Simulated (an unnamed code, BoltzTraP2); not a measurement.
# Band extrema and thermoelectric coefficients of NaLaTe2 (invented, CuAu-ordered zincblende type)

How do electrons and holes move in NaLaTe2 (invented, CuAu-ordered zincblende type)? Find the band edges, their curvature and the transport coefficients against doping.

Method: DFT PBEsol, scalar-relativistic, plane waves, PAW, in the unnamed code.

**1. The starting structure**

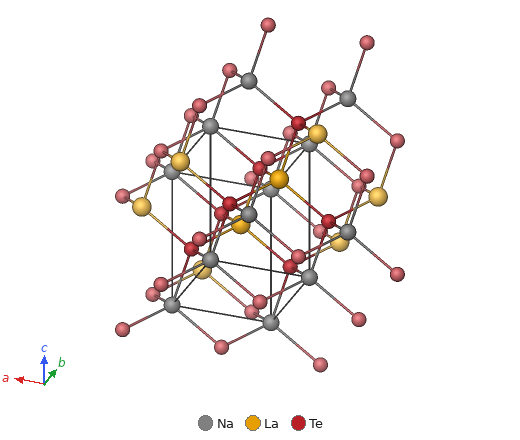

The starting structure, seen from a free direction (sodium grey, lanthanum orange, tellurium red). 1×2×1 cells are drawn. Some periodic images of atoms are drawn too.

**2. A first look on a coarse mesh**

A cheap first run: it tells metal from semiconductor and sets the mesh and the occupations of what follows.

Contents of input.yaml:

```yaml
crystal:
  lattice:
    - [5.34805, 0.0, 0.0]
    - [0.0, 5.34805, 0.0]
    - [0.0, 0.0, 7.56329]
  atoms:
    - { symbol: Na, position: [0.0, 0.0, 0.0] }
    - { symbol: La, position: [0.5, 0.5, 0.5] }
    - { symbol: Te, position: [0.0, 0.5, 0.25] }
    - { symbol: Te, position: [0.5, 0.0, 0.75] }
kpoints:
  mp_grid: { grid: [4, 4, 4] }
hamiltonian:
  xc: pbesol
scf:
  occupations: { method: gaussian, width: 0.1 }
output:
  forces: true
  stress: true
  eigenvalues: true
```

On the command line:

```console
$ dft run input.yaml --threads 2 --pin off --max-ram 5120MiB --backend cpu --events-out ev --progress --plain --runs-dir out
```

Numbers of over 12 decimals in the logs are rounded to 6 here.

Log:

```text
Engine: dft, x86_64-unknown-linux-gnu
Pseudopotentials: kind: paw
Pseudopotential: Na, paw, valence charge 9, recommended cutoff 420 eV (normal), Na.paw
Pseudopotential: La, paw, valence charge 11, recommended cutoff 420 eV (normal), La.paw
Pseudopotential: Te, paw, valence charge 16, recommended cutoff 420 eV (normal), Te.paw
Functional definition: PBEsol
  exchange = pbesol_x
  correlation = pbesol_c
Crystal: 4 atoms, lattice volume = 216.322 Å³
Basis set: ecut = 420 eV, 4185 PW (Γ), exchange–correlation on 72×72×108 points (8 copies of the dense FFT grid, shifted against one another)
Bands: 32, of which v1, the nominal top of the filled ones, is band 26 counted from 1 (25 counted from 0)
Symmetry: 8 space group operations
Space group: P-4m2 (ITA 115), of the structure as read, at distance tolerance 6.0e-5 Å
k-points: 18 of 64 (time reversal used)
Non-local potential: Na, projectors of the file, l = 0: 3, l = 1: 2, l = 2: 1
Non-local potential: La, projectors of the file, l = 0: 3, l = 1: 2, l = 2: 2, l = 3: 3
Non-local potential: Te, projectors of the file, l = 0: 2, l = 1: 2, l = 2: 2, l = 3: 2
PAW form: soft (Blöchl's): semilocal exchange-correlation on the pseudo side does not see the compensation charge
PAW frozen core: Na, regenerated for the run's functional, and the local potential with it (the file was generated under x = pbe(κ = 0.804, μ = 0.219515), c = pbe(β = 0.066725))
PAW frozen core: La, regenerated for the run's functional, and the local potential with it (the file was generated under x = pbe(κ = 0.804, μ = 0.219515), c = pbe(β = 0.066725))
PAW frozen core: Te, regenerated for the run's functional, and the local potential with it (the file was generated under x = pbe(κ = 0.804, μ = 0.219515), c = pbe(β = 0.066725))
PAW one-centre angular grid: Na, 110 points (default); XC on 64 Gauss nodes
PAW one-centre angular grid: La, 590 points (default); XC on 64 Gauss nodes
PAW one-centre angular grid: Te, 590 points (default); XC on 64 Gauss nodes
Initial density: superposition of atomic densities (neutral atoms: chi_scale 0, normalization atom), corrected by the library's trained network
Initial wavefunctions: pseudopotential atomic-orbital guess
Functional: x = pbesol(κ = 0.804, μ = 0.123457), c = pbesol(β = 0.046)
SCF iter   1: F=—  HF=-21443.844225 eV  |F-HF|=—  |Δ(HF+E_count)|=         —  Δρ=2.82e-3  dr2=2.34e-2  ethr=1.77e-3  ⟨swp⟩=5.7  Hψ=2044  notcnv=0
preconditioner: auto → Resta (q_TF=auto, 2.151 Å⁻¹)  ε∞=5.3  [insulator: Δε(μ)=1.917 eV  Ē_g=4.879 eV  σ=0.100 eV  W_gap=1.00  n_scr=36 (ndim 8)  ℏωp=10.1 eV  f_vac=0.237  D(μ)=0.00/eV (n_scr^D=0)  ε∞_Penn≈5.3]
SCF iter   2: F=—  HF=-21443.838560 eV  |F-HF|=—  |Δ(HF+E_count)|=   5.66e-3  Δρ=1.11e-3  dr2=3.97e-3  ethr=4.50e-5  ⟨swp⟩=2.0  Hψ=1090  notcnv=0
SCF iter   3: F=—  HF=-21443.839050 eV  |F-HF|=—  |Δ(HF+E_count)|=   4.89e-4  Δρ=5.25e-4  dr2=1.05e-3  ethr=7.63e-6  ⟨swp⟩=2.0  Hψ=698  notcnv=0
SCF iter   4: F=—  HF=-21443.839744 eV  |F-HF|=—  |Δ(HF+E_count)|=   6.94e-4  Δρ=1.59e-4  dr2=1.71e-4  ethr=2.01e-6  ⟨swp⟩=2.0  Hψ=684  notcnv=0
SCF iter   5: F=—  HF=-21443.839913 eV  |F-HF|=—  |Δ(HF+E_count)|=   1.68e-4  Δρ=5.93e-5  dr2=1.87e-5  ethr=3.28e-7  ⟨swp⟩=2.0  Hψ=779  notcnv=0
SCF iter   6: F=—  HF=-21443.839978 eV  |F-HF|=—  |Δ(HF+E_count)|=   6.56e-5  Δρ=2.48e-5  dr2=1.32e-6  ethr=3.59e-8  ⟨swp⟩=2.0  Hψ=1044  notcnv=0
SCF iter   7: F=—  HF=-21443.839979 eV  |F-HF|=—  |Δ(HF+E_count)|=   1.20e-6  Δρ=8.45e-6  dr2=1.75e-7  ethr=2.53e-9  ⟨swp⟩=2.1  Hψ=1045  notcnv=0
SCF iter   8: F=-21443.839980 eV  HF=-21443.839980 eV  |F-HF|=2.20e-8  |Δ(HF+E_count)|=   3.26e-7  Δρ=1.91e-6  dr2=1.01e-8  ethr=1.92e-10  ⟨swp⟩=7.4  Hψ=2464  notcnv=0
SCF 1 converged in 8 iterations: F = -21443.839980 eV  dr2 = 1.01e-8
  greatest PAW one-centre occupation: 0.999 electrons in one spin orbital (limit 2), on the Na atom at site 0 (counted from 0), in its partial waves of l = 0
SCF converged after 8 iterations
Free energy (F): -21443.839980 eV
Harris-Foulkes:  -21443.839980 eV  (|F-HF|=2.20e-8)
Internal energy: -21443.839980 eV  (E = F + TS)
E sigma→0 (E₀):  -21443.839980 eV
Fermi energy:    3.063969 eV
--- Per-component energies (eV) ---
  E_band       = -1026.886894
  E_kinetic    = 666.832919
  E_local      = -5849.495204  (includes V_loc(G=0)·N_el)
  E_nonlocal   = -401.318542
  E_hartree    = 2912.136408
  E_xc         = -419.039767
  E_vxc        = -399.303174  (∫ρ·V_xc dr)
  E_paw        = -14753.516087  (= ΣΔE_a)
  E_vpaw       = -867.876686  (= ΣTr[D̂ρ^β])
  E_aug_tail   = -0.000415  (compensation charges beyond the density's cutoff)
  E_ewald      = -3600.413126
  E_core_change = 0.973834  (= ΣΔE_core)
  E_smearing   = -0.000000  (= −TS)
  E_closure    = -0.000000  (closes the sum)
  Σ components = -21443.839980   (vs F -21443.839980, Δ=0.00e0)
--- Forces (eV/Å), atoms counted from 1 ---
  atom   1  Na    -0.00000000     0.00000000     0.00000000
  atom   2  La     0.00000000     0.00000000     0.00000000
  atom   3  Te    -0.00000000     0.00000000     0.75821472
  atom   4  Te     0.00000000     0.00000000    -0.75821472
  max |Σ_I F_I| component: 2.17e-18 eV/Å
--- Stress (GPa, compression-positive) ---
       -3.517429       0.000000      -0.000000
        0.000000      -3.517429       0.000000
       -0.000000       0.000000      -3.420805
  P = ⅓ Tr σ = -3.4852 GPa (-34.852 kbar)
--- Band table (eV; the first three rows and the last of 18) ---
  k-point 0: bands = [... 22 lower, 1.3771, 1.5898, 2.0813, 2.0813, 3.9413, 4.0784, 4.0872, 4.1225, ... 2 higher]
  k-point 1: bands = [... 22 lower, 1.3408, 1.4372, 2.1339, 2.1339, 3.9932, 4.0777, 4.0869, 4.1205, ... 2 higher]
  k-point 2: bands = [... 22 lower, 1.3085, 1.3085, 2.1828, 2.1828, 4.0260, 4.0774, 4.0866, 4.1184, ... 2 higher]
  k-point 17: bands = [... 22 lower, 1.4241, 1.4384, 1.8100, 1.8100, 4.0723, 4.0723, 4.0737, 4.1461, ... 2 higher]
```

Elapsed: 1.6 s, on 2 threads of AMD EPYC 9R45, shared host; peak memory 0.53 GiB; 3.2 s of CPU time.

Reading the cycles: dr2 is the Hartree energy of the density residual (eV), the measure of convergence; HF is the Harris–Foulkes estimate of the energy, which meets the free energy F at convergence.

A gap read on the k-mesh alone can miss the band edges.

This step gave:

- free energy: -21443.8400 eV
- pressure: -3.485 GPa
- energy per atom: -5360.9600 eV
- volume per atom: 54.08 Å³
- VBM k: 0, 0, -0.5
- CBM k: 0, 0, 0
- gap on the ground-state mesh: 1.759 eV
- direct gap on the ground-state mesh: 1.843 eV

Force by atom:

```csv
atom,x (eV/Å),y (eV/Å),z (eV/Å),size
Na1,0.000,0.000,0.000,0.000
La2,0.000,0.000,0.000,0.000
Te3,0.000,0.000,0.758,0.758
Te4,0.000,0.000,-0.758,0.758
```

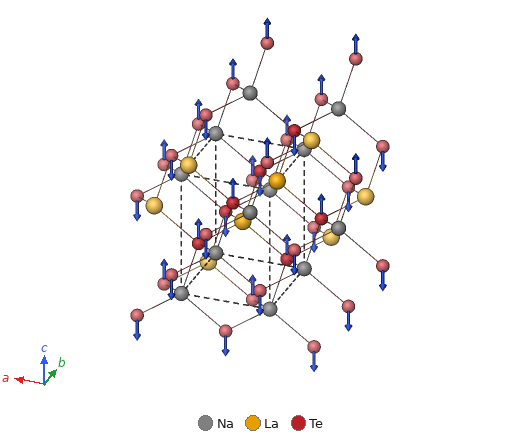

Force as arrows, the longest 0.758 eV/Å. 1×2×1 cells are drawn. Some periodic images of atoms are drawn too.

The cell starts stretched (-3.5 GPa), and the mesh shows a gap of 1.76 eV.

**3. Rough relaxation**

The start is far from rest, so a rough relaxation on the coarse mesh comes first.

Edit input.yaml of step 2 so:

```diff
@@ -20 +20,6 @@
   eigenvalues: true
+relax:
+  adjacent_minimum: "off"
+  f_tol: 0.05
+  max_steps: 80
+  cell: { stress_tol: 0.5 }
```

Log:

```text
[...]
Crystal: 4 atoms, lattice volume = 216.322 Å³
Basis set: ecut = 420 eV, 4185 PW (Γ), exchange–correlation on 72×72×108 points (8 copies of the dense FFT grid, shifted against one another)
Bands: 32, of which v1, the nominal top of the filled ones, is band 26 counted from 1 (25 counted from 0)
Symmetry: 8 space group operations
[...]
k-points: 18 of 64 (time reversal used)
[...]
SCF iter   1: F=—  HF=-21443.844225 eV  |F-HF|=—  |Δ(HF+E_count)|=         —  Δρ=2.82e-3  dr2=2.34e-2  ethr=1.77e-3  ⟨swp⟩=5.7  Hψ=2044  notcnv=0
[...]
SCF iter   8: F=-21443.839980 eV  HF=-21443.839980 eV  |F-HF|=2.20e-8  |Δ(HF+E_count)|=   3.26e-7  Δρ=1.91e-6  dr2=1.01e-8  ethr=1.92e-10  ⟨swp⟩=7.4  Hψ=2464  notcnv=0
SCF 1 converged in 8 iterations: F = -21443.839980 eV  dr2 = 1.01e-8
[...]
relax step   1: F+E_penalty+E_count = -21443.83997974 eV  Δ(F+E_penalty+E_count) = +0.000e0 eV  max|allowed force component| = 7.582e-1 eV/Å  Δτ_max = 0.0000 Å  P = -3.485 GPa  Ω = 216.322 Å³  (8 SCF iters, dr2 threshold 1.00e-7 eV, accepted)
Crystal: 4 atoms, lattice volume = 191.784 Å³
Basis set: ecut = 420 eV, 3761 PW (Γ), exchange–correlation on 72×72×108 points (8 copies of the dense FFT grid, shifted against one another)
[...]
iter 1 solved again at ethr=8.30e-4 eV; its pass at ethr=3.10e-3 eV (dr2=4.32e-1 eV) is discarded
[...]
SCF iter   8: F=-21444.254363 eV  HF=-21444.254362 eV  |F-HF|=9.46e-8  |Δ(HF+E_count)|=   1.66e-6  Δρ=5.02e-6  dr2=9.72e-8  ethr=7.69e-10  ⟨swp⟩=8.8  Hψ=2597  notcnv=0
SCF 2 converged in 8 iterations: F = -21444.254363 eV  dr2 = 9.72e-8
relax step   2: F+E_penalty+E_count = -21444.25436259 eV  Δ(F+E_penalty+E_count) = -4.144e-1 eV  max|allowed force component| = 3.983e-1 eV/Å  Δτ_max = 0.1950 Å  P = -0.297 GPa  Ω = 191.784 Å³  energy of the carried Pulay correction = +1.259e-3 eV  (8 SCF iters, dr2 threshold 4.00e-7 eV, accepted)
Crystal: 4 atoms, lattice volume = 186.462 Å³
Basis set: ecut = 420 eV, 3617 PW (Γ), exchange–correlation on 72×72×108 points (8 copies of the dense FFT grid, shifted against one another)
[...]
SCF iter   7: F=-21444.316466 eV  HF=-21444.316466 eV  |F-HF|=1.08e-7  |Δ(HF+E_count)|=   4.47e-7  Δρ=4.36e-6  dr2=7.64e-8  ethr=7.69e-10  ⟨swp⟩=8.2  Hψ=2606  notcnv=0
SCF 3 converged in 7 iterations: F = -21444.316466 eV  dr2 = 7.64e-8
relax step   3: F+E_penalty+E_count = -21444.31646610 eV  Δ(F+E_penalty+E_count) = -6.210e-2 eV  max|allowed force component| = 1.306e-1 eV/Å  Δτ_max = 0.0975 Å  P = -0.395 GPa  Ω = 186.462 Å³  energy of the carried Pulay correction = +1.552e-3 eV  (7 SCF iters, dr2 threshold 4.00e-7 eV, accepted)
[...]
relax step   4: F+E_penalty+E_count = -21444.33273069 eV  Δ(F+E_penalty+E_count) = -1.626e-2 eV  max|allowed force component| = 2.024e-2 eV/Å  Δτ_max = 0.0832 Å  P = +0.194 GPa  Ω = 177.739 Å³  energy of the carried Pulay correction = +2.050e-3 eV  (7 SCF iters, dr2 threshold 4.00e-7 eV, accepted)
Basis set: ecut = 420 eV, 3515 PW (Γ), exchange–correlation on 72×72×96 points (8 copies of the dense FFT grid, shifted against one another)
[...]
SCF iter   5: F=-21444.330972 eV  HF=-21444.330972 eV  |F-HF|=2.80e-9  |Δ(HF+E_count)|=   4.90e-9  Δρ=5.81e-7  dr2=1.65e-9  ethr=7.69e-12  ⟨swp⟩=5.0  Hψ=2073  notcnv=0
SCF 5 converged in 5 iterations: F = -21444.330972 eV  dr2 = 1.65e-9
relax step   5: F+E_penalty+E_count = -21444.33097212 eV  Δ(F+E_penalty+E_count) = +1.759e-3 eV  max|allowed force component| = 2.001e-2 eV/Å  Δτ_max = 0.0000 Å  P = +0.190 GPa  Ω = 177.739 Å³  stress off target by 1.97e-1 GPa  SCF on the basis re-selected at this cell (its energy is not comparable with the rows above)  (5 SCF iters)
basis re-selected at this cell: Δ(F+E_penalty+E_count) = +1.759e-3 eV, ΔP = -0.005 GPa vs the last step (what re-selecting the basis moved, of the pressure what is left beyond the Pulay correction that the steps carried, after the strain that the cell walked since its last selection, with what the two solves' SCF thresholds leave and, on support functions, any second-order correction that the steps lacked; it is no measure of the basis error at this ecutwfc). The dense FFT grid was sized anew with the basis: this SCF ran on 36×36×48 points, the steps before it on 36×36×54, so part of this shift can come from that change (see relax.cell in the input reference). [rest of the remark cut]
SCF converged after 5 iterations
Free energy (F): -21444.330972 eV
[...]
Internal energy: -21444.330972 eV  (E = F + TS)
E sigma→0 (E₀):  -21444.330972 eV
Fermi energy:    4.693293 eV
[...]
--- Forces (eV/Å), atoms counted from 1 ---
  atom   1  Na     0.00000000    -0.00000000     0.00000000
  atom   2  La    -0.00000000    -0.00000000    -0.00000000
  atom   3  Te     0.00000000    -0.00000000     0.02001350
  atom   4  Te     0.00000000     0.00000000    -0.02001350
  max |Σ_I F_I| component: 2.08e-17 eV/Å
--- Stress (GPa, compression-positive) ---
        0.196615       0.000000       0.000000
        0.000000       0.196615       0.000000
        0.000000       0.000000       0.175698
  P = ⅓ Tr σ = 0.1896 GPa (1.896 kbar)
--- Band table (eV; the first three rows and the last of 18) ---
  k-point 0: bands = [... 22 lower, 2.6830, 2.8064, 3.4596, 3.4596, 5.7547, 6.1581, 6.2442, 6.2923, ... 2 higher]
  k-point 1: bands = [... 22 lower, 2.6207, 2.6472, 3.5486, 3.5486, 5.9084, 6.1659, 6.2435, 6.2885, ... 2 higher]
  k-point 2: bands = [... 22 lower, 2.5682, 2.5682, 3.6286, 3.6286, 6.0299, 6.1911, 6.2428, 6.2846, ... 2 higher]
  k-point 17: bands = [... 22 lower, 2.5811, 2.8333, 3.2020, 3.2020, 6.1093, 6.1093, 6.1974, 6.2127, ... 2 higher]
--- Relaxed structure (4 steps of the walk, 4 accepted, 1 SCFs on fresh bases) ---
  F+E_penalty+E_count = -21444.33097212 eV   max|allowed force component| = 2.001e-2 eV/Å   (the final SCF, on the basis selected at the relaxed cell)
  cell:  # Å, volume = 177.7386 Å³
    - [4.988004, 0.0, 0]
    - [0.0, 4.988004, 0.0]
    - [0, 0.0, 7.143783]
  atoms:
    - { symbol: Na, position: [0, 0.0, 0] }
    - { symbol: La, position: [0.5, 0.5, 0.500000] }
    - { symbol: Te, position: [0, 0.5, 0.251899] }
    - { symbol: Te, position: [0.5, 0.0, 0.748101] }
```

Wall time 9.2 s (2 threads); peak memory 0.56 GiB.

Relaxation path:

```csv
step,energy less that of the first step (eV),largest force component (eV/Å),pressure (GPa),volume (Å³)
1,0.0000,0.7582,-3.49,216.32
2,-0.4144,0.3983,-0.30,191.78
3,-0.4765,0.1306,-0.39,186.46
4,-0.4928,0.0202,0.19,177.74
5*,-0.4910,0.0200,0.19,177.74
```

Relaxation steps marked * repeat the geometry before them on a plane-wave basis chosen anew for their cell, so energy and pressure can jump there.

Forces are held to the 8 operations that the run works with; a distortion that breaks them can't arise in this run.

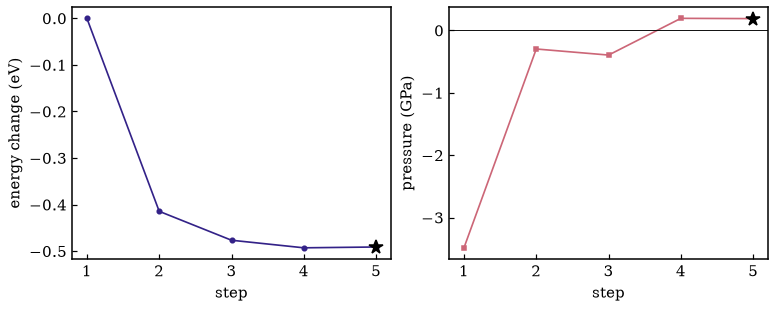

Energy and pressure along the relaxation. Stars mark steps on a basis chosen anew.

```csv
"conventional cell, symmetrised",before,after,change
a (Å),5.348,4.988,-6.7 %
b (Å),5.348,4.988,-6.7 %
c (Å),7.563,7.144,-5.5 %
volume (Å³/atom),54.08,44.43,-17.8 %
```

The atoms that moved most (Å, as changes of fractional coordinates times the final cell):

```csv
atom,dx,dy,dz,length
Te4,0.000,0.000,-0.014,0.014
Te3,0.000,0.000,0.014,0.014
```

Final coordinates:

```xyz
4
Lattice="4.9880 0.0000 0.0000 0.0000 4.9880 0.0000 0.0000 0.0000 7.1438" Properties=species:S:1:pos:R:3 pbc="T T T"
Na    0.0000    0.0000    0.0000
La    2.4940    2.4940    3.5719
Te    0.0000    2.4940    1.7995
Te    2.4940    0.0000    5.3443
```

This step gave:

| Item | Value |
| --- | --- |
| free energy | -21444.3310 eV |
| pressure | 0.1896 GPa |
| energy per atom | -5361.0827 eV |
| volume per atom | 44.43 Å³ |
| gap on the ground-state mesh | 2.126 eV |
| direct gap on the ground-state mesh | 2.295 eV |

The relaxation ends with a largest force component of 0.020 eV/Å and a pressure of 0.19 GPa.

**4. Relaxing the structure**

Gaps and masses hang on the geometry, which is therefore relaxed at this level first.

Contents of input.yaml:

```yaml
crystal:
  lattice:
    - [4.9880041037, 0.0, 0.0]
    - [0.0, 4.9880041037, 0.0]
    - [0.0, 0.0, 7.1437826087]
  atoms:
    - { symbol: Na, position: [0.0, 0.0, 0.0] }
    - { symbol: La, position: [0.5, 0.5, 0.5] }
    - { symbol: Te, position: [0.0, 0.5, 0.2518994387] }
    - { symbol: Te, position: [0.5, 0.0, 0.7481005613] }
kpoints:
  mp_grid: { grid: [6, 6, 4] }
hamiltonian:
  xc: pbesol
scf:
  occupations: { method: gaussian, width: 0.02 }
output:
  forces: true
  stress: true
  eigenvalues: true
relax:
  adjacent_minimum: "off"
  f_tol: 0.005
  max_steps: 80
  cell: { stress_tol: 0.05 }
```

Log:

```text
[...]
Crystal: 4 atoms, lattice volume = 177.739 Å³
Basis set: ecut = 420 eV, 3515 PW (Γ), exchange–correlation on 72×72×96 points (8 copies of the dense FFT grid, shifted against one another)
Bands: 32, of which v1, the nominal top of the filled ones, is band 26 counted from 1 (25 counted from 0)
Symmetry: 8 space group operations
[...]
k-points: 30 of 144 (time reversal used)
[...]
--- Relaxed structure (4 steps of the walk, 4 accepted, 1 SCFs on fresh bases) ---
[...]
cell:  # Å, volume = 179.8216 Å³
    - [5.008461, 0.0, 0]
    - [0.0, 5.008461, 0.0]
    - [0, 0.0, 7.168581]
  atoms:
    - { symbol: Na, position: [0, 0.0, 0] }
    - { symbol: La, position: [0.500000, 0.500000, 0.500000] }
    - { symbol: Te, position: [0, 0.500000, 0.254024] }
    - { symbol: Te, position: [0.500000, 0.0, 0.745976] }
[key lines of the parts left out:]
SCF converged after 8 iterations
Free energy (F): -21444.334136 eV
Fermi energy:    4.593369 eV
P = ⅓ Tr σ = -0.0017 GPa (-0.017 kbar)
```

The job ended after 14 s (2 threads; peak memory 0.57 GiB).

Relaxation path:

```csv
step,energy less that of the first step (eV),largest force component (eV/Å),pressure (GPa),volume (Å³)
1,0.0000,0.0213,0.19,177.74
2,-0.0012,0.0237,0.03,179.16
3,-0.0013,0.0182,0.03,179.81
4,-0.0014,0.0003,0.00,179.82
5*,-0.0015,0.0002,0.00,179.82
```

Relaxation steps marked * repeat the geometry before them on a plane-wave basis chosen anew for their cell, so energy and pressure can jump there.

The run keeps the 8 symmetry operations that it works with, so distortions that break them were not tested.

```csv
"conventional cell, symmetrised",before,after,change
a (Å),4.988,5.008,+0.4 %
b (Å),4.988,5.008,+0.4 %
c (Å),7.144,7.169,+0.3 %
volume (Å³/atom),44.43,44.96,+1.2 %
```

The atoms that moved most (Å, as changes of fractional coordinates times the final cell):

```csv
atom,dx,dy,dz,length
Te3,0.000,0.000,0.015,0.015
Te4,0.000,0.000,-0.015,0.015
```

Final coordinates:

```xyz
4
Lattice="5.0085 0.0000 0.0000 0.0000 5.0085 0.0000 0.0000 0.0000 7.1686" Properties=species:S:1:pos:R:3 pbc="T T T"
Na    0.0000    0.0000    0.0000
La    2.5042    2.5042    3.5843
Te    0.0000    2.5042    1.8210
Te    2.5042    0.0000    5.3476
```

Numbers from this step:

* free energy: -21444.3341 eV
* pressure: -0.001718 GPa
* energy per atom: -5361.0835 eV
* volume per atom: 44.96 Å³
* gap on the ground-state mesh: 2.130 eV
* direct gap on the ground-state mesh: 2.289 eV

The relaxation ends with a largest force component of 2.5e-4 eV/Å and a pressure of 0.00 GPa.

**5. Tight relaxation**

The runs that follow take small differences, which need a base closer to rest than an ordinary relaxation gives.

input.yaml, the sections that differ from step 4:

```yaml
crystal:
  lattice:
    - [5.00846144, 0.0, 0.0]
    - [0.0, 5.00846144, 0.0]
    - [0.0, 0.0, 7.1685807815]
  atoms:
    - { symbol: Na, position: [0.0, 0.0, 0.0] }
    - { symbol: La, position: [0.5, 0.5, 0.5] }
    - { symbol: Te, position: [0.0, 0.5, 0.2540236538] }
    - { symbol: Te, position: [0.5, 0.0, 0.7459763462] }
scf:
  occupations: { method: fixed }
relax:
  adjacent_minimum: "off"
  f_tol: 0.001
  max_steps: 60
  cell: { stress_tol: 0.01 }
# kpoints, hamiltonian, output: as in step 4
```

Log:

```text
[...]
Crystal: 4 atoms, lattice volume = 179.822 Å³
Basis set: ecut = 420 eV, 3547 PW (Γ), exchange–correlation on 72×72×96 points (8 copies of the dense FFT grid, shifted against one another)
Bands: 32, of which v1, the nominal top of the filled ones, is band 26 counted from 1 (25 counted from 0)
Symmetry: 8 space group operations
[...]
k-points: 30 of 144 (time reversal used)
[...]
--- Relaxed structure (1 steps of the walk, 1 accepted, 1 SCFs on fresh bases) ---
[...]
cell:  # Å, volume = 179.8216 Å³
    - [5.00846144, 0.0, 0.0]
    - [0.0, 5.00846144, 0.0]
    - [0.0, 0.0, 7.1685807815]
  atoms:
    - { symbol: Na, position: [0.0, 0.0, 0.0] }
    - { symbol: La, position: [0.5, 0.5, 0.500000] }
    - { symbol: Te, position: [0.0, 0.5, 0.254024] }
    - { symbol: Te, position: [0.5, 0.0, 0.745976] }
[key lines of the parts left out:]
SCF converged after 7 iterations
Free energy (F): -21444.334136 eV
Fermi energy:    3.528253 eV
P = ⅓ Tr σ = -0.0017 GPa (-0.017 kbar)
```

Run time: 6 s. Hardware: 2 threads; peak memory 0.56 GiB.

Little changed from the start: no atom moved by 0.005 Å and no cell edge by 0.1 %.

(Part 1 of 3 ends here.)

[Launcher and loader lines and one remark on files are left out of these logs.]

[Logs are printed without paths, hosts, clocks, repeated set-up lines and the standing remarks that a program may print on its own settings, such as how far it seeks lower states.]

[Hosts, paths, dates, database ids (printed as entryN), source tags and the programs' standing remarks are cut or masked in the printed files.]
